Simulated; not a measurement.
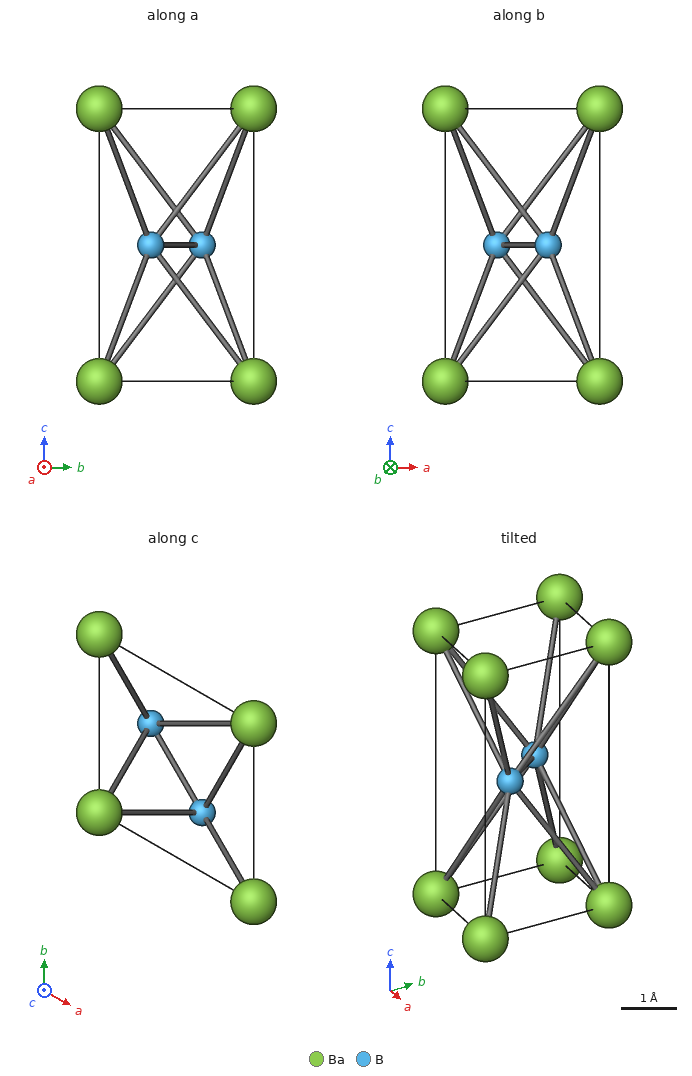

An orthographic ball-and-stick view of the structure, along the a axis, along the b axis, along the c axis and slightly off an axis. The frame is the conventional unit cell; atoms at its boundary are shown with their periodic copies.

Lattice parameters: a = 3.2557 Å, b = 3.2557 Å, c = 4.9789 Å, α = 90.000°, β = 90.000°, γ = 120.000°.

Question: Give the structure in the form of a CIF with its space group and independent sites.

Answer:
```cif
data_structure
_symmetry_space_group_name_H-M 'P 6/m m m'
_symmetry_Int_Tables_number 191
_cell_length_a 3.2557
_cell_length_b 3.2557
_cell_length_c 4.9789
_cell_angle_alpha 90.000
_cell_angle_beta 90.000
_cell_angle_gamma 120.000
_cell_volume 45.70
loop_
_atom_site_label
_atom_site_type_symbol
_atom_site_symmetry_multiplicity
_atom_site_Wyckoff_symbol
_atom_site_fract_x
_atom_site_fract_y
_atom_site_fract_z
_atom_site_occupancy
Ba1 Ba 1 a 0.0000 0.0000 0.0000 1
B1 B 2 d 0.3333 0.6667 0.5000 1
```

The initial geometry was a structure type filled with these elements by a generator (whether the compound takes this form wasn't checked). The geometry was optimised with the program, DFT PBE, scalar-relativistic, plane waves, PAW.

Time and hardware: the PBE cell relaxation behind this (3 atoms in its input) took 1.7 min of wall time on 2 threads (processor not recorded). Command: `dft run input.yaml --threads 2 --pin off --max-ram 2662MiB --backend cpu --events-out ev --progress --plain --runs-dir out`. The program was a development build.
